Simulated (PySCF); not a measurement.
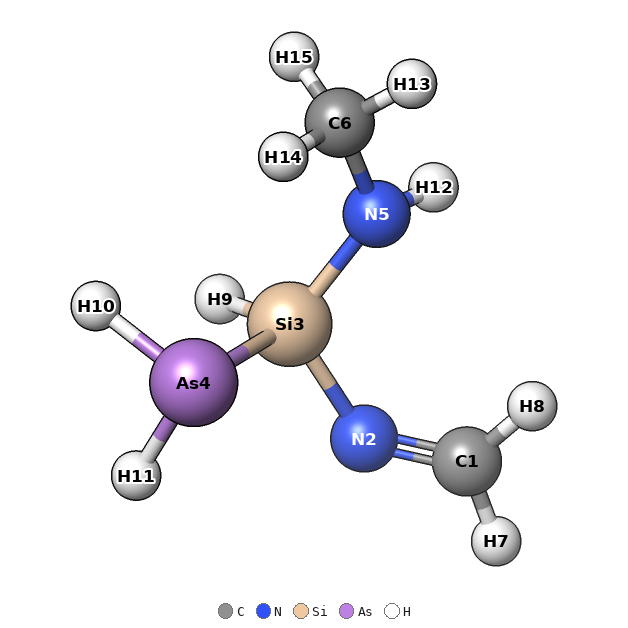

The geometry was computed by an optimisation with GFN2-xTB. No frequency run is at hand to confirm it as a minimum. Method: B3LYP/pcJ-1 (pcSseg-1 on As) indirect spin-spin coupling, non-relativistic, gas phase (PySCF 2.14.0). Isotopes: 13C, 1H, 15N, 29Si.

Give the spin–spin coupling constants of these pairs, with the number of bonds between them: Si3/H9, Si3/N5, N5/C6, N5/H12, N2/H8, N5/H9, Si3/H7, N5/H11.

```json
{"pair": "Si3, H9", "bonds apart": "1", "J (Hz)": "−250.1"}
{"pair": "Si3, N5", "bonds apart": "1", "J (Hz)": "7.1"}
{"pair": "N5, C6", "bonds apart": "1", "J (Hz)": "−8.3"}
{"pair": "N5, H12", "bonds apart": "1", "J (Hz)": "−76.4"}
{"pair": "N2, H8", "bonds apart": "2", "J (Hz)": "3.2"}
{"pair": "N5, H9", "bonds apart": "2", "J (Hz)": "−4.3"}
{"pair": "Si3, H7", "bonds apart": "3", "J (Hz)": "−24.6"}
{"pair": "N5, H11", "bonds apart": "3", "J (Hz)": "−2.4"}
```

The geometry is semi-empirical. Around As, Si such bond lengths and angles can be off by a tenth of an ångström or more and by several degrees, and values that hang on the shape move with them.

Timing: the PySCF run behind this (15 atoms in its input) took 4.7 min (wall time) on one thread of Arm Neoverse V1, with a peak memory of 1.1 GiB. The host was shared, so the time is rough.
